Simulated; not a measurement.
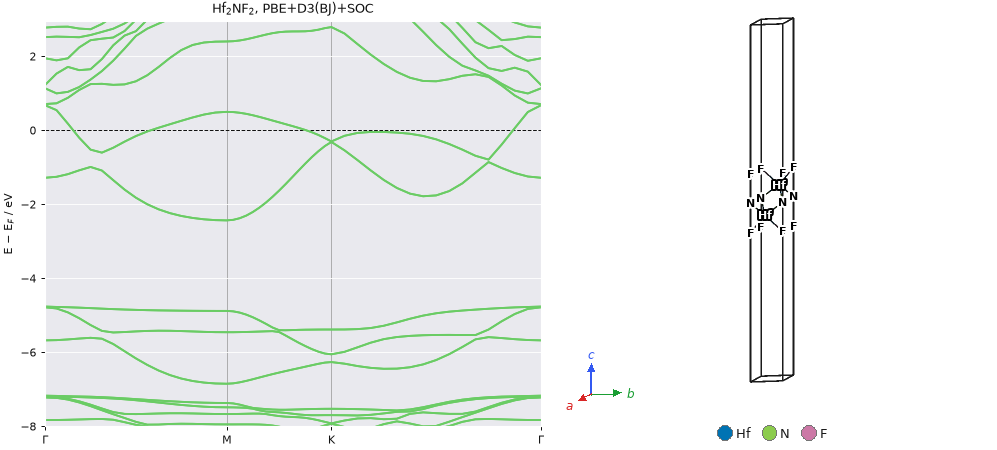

Describe the figure.

Band structure of Hf2NF2 (slab), 5 atoms in the cell, M2XT2-hcp type, beside the structure. DFT PBE+D3(BJ), spin-orbit coupling, plane waves, PAW, 15×15×1 k mesh, 420 eV cutoff, Gaussian smearing of 0.1 eV. Energies are counted from the Fermi level.

A metal: 2 spinor bands cross the Fermi level along this path (the two partners of a degenerate pair count as two). Bands cross the Fermi level on every line of the path. At Γ the nearest levels lie 1.28 eV below and 0.67 eV above the Fermi level.

The PBE+D3(BJ) single point with spin-orbit coupling behind this (5 atoms in its input) needed 6 min (wall time) on one thread (processor not recorded). The program was a development build.
